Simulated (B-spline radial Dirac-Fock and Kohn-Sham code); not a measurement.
The oganesson atom. Method: Dirac partial waves in the static Dirac–Fock field with Furness–McCarthy exchange, no polarisation or absorption (computed with a B-spline radial code).

Before looking at the plot, say what to expect. Its caption: A map of the differential cross section for elastic electron scattering over angle and energy (one row an energy, not to scale).

The deepest dip lies at 1.50 keV and 150° (0.0028 bohr²/sr). Marked minima (at least 40 % below the values at larger angles) show at 50 eV (80° and 150°); 100 eV (50°, 90° and 150°); 200 eV (80°, 120° and 150°); 300 eV (30°, 60°, 90°, 120° and 150°); 500 eV (60°, 90°, 120° and 150°), and at further energies up to 50 keV; above that any minima are shallower. At 90° the cross section goes from 1.8 bohr²/sr at 50 eV to 1.1 × 10⁻⁴ at 300 keV. The model is rough under about 200 eV.

Here it is:

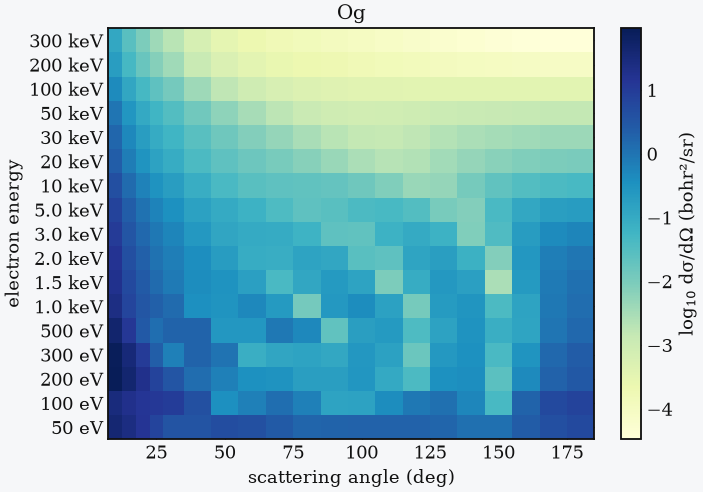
